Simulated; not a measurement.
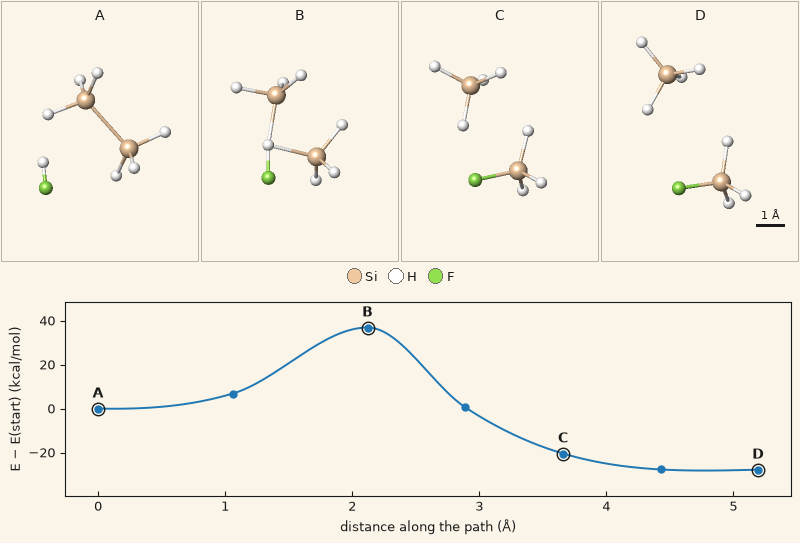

A nudged-elastic-band calculation for Si2H7F. Images are numbered from 0 (start) to 6 (end). Frames A to D are images 0, 2, 4, 6. Style: ball-and-stick. Shown at a tilt.

The calculation used an electronic-structure code, RKS B3LYP-D4/def2-SVP. Run with 5 movable images; climbing image.

**Read off the barrier and say what moves.**

Breaking: F–H (0.93 → 3.03 Å), Si–Si (2.34 → 4.30 Å). Forming: F–Si (3.44 → 1.60 Å), H–Si (2.78 → 1.48 Å). Forward barrier 36.9 kcal/mol, backward barrier 64.7 kcal/mol, with image 2 at the top; the reaction energy is −27.8 kcal/mol. The band converged in 14 iterations. The largest component of the band force went from 7.7 to 0.018 eV/Å. The climbing image converged on the top of the path. The largest force component is 0.16 eV/Å at the start and 0.69 eV/Å at the end; unless such forces sit on atoms held in place, that end is no minimum, and the barrier measured from it can be far off.

Time and hardware: the run behind this (10 atoms in its input) took 77 s of wall time on 4 threads of Arm Neoverse V1. Launch command: `dft run in.yaml --threads 4 --pin off --events-out ev --progress --plain --max-ram 9574MiB`. The host was shared, so the time is rough. The program was a development build.
